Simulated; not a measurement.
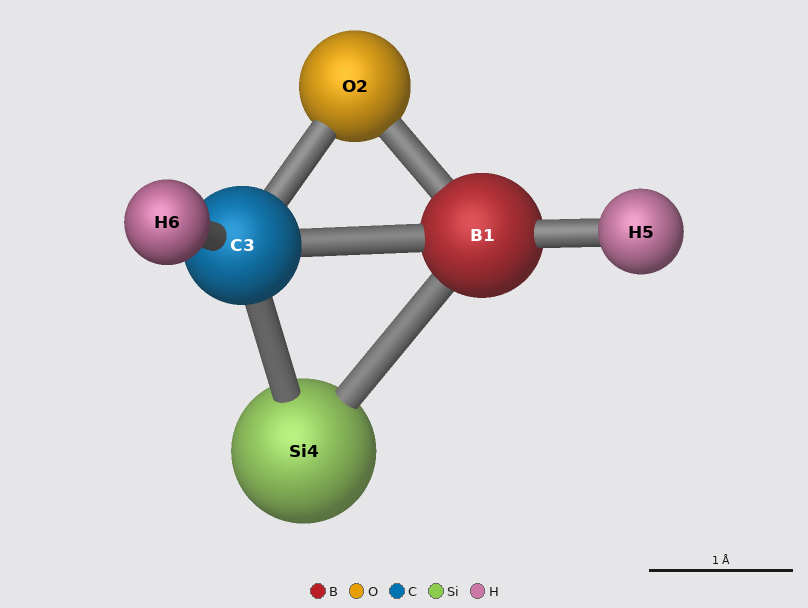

The atoms are numbered. Charge 0, doublet. Computed geometry: PBE0-D4/def2-TZVP optimisation. No frequency run is at hand to confirm it as a minimum.

Give the bond lengths.

```json
{"bond": "B1–O2", "length (Å)": "1.374"}
{"bond": "B1–C3", "length (Å)": "1.715"}
{"bond": "B1–Si4", "length (Å)": "2.071"}
{"bond": "B1–H5", "length (Å)": "1.189"}
{"bond": "O2–C3", "length (Å)": "1.419"}
{"bond": "C3–Si4", "length (Å)": "1.805"}
{"bond": "C3–H6", "length (Å)": "1.089"}
```

Timing: the PBE0-D4/def2-TZVP run behind this (6 atoms in its input) took 33 s of wall time on 2 threads of Arm Neoverse V2. The host was shared with other jobs. The program was a development build.
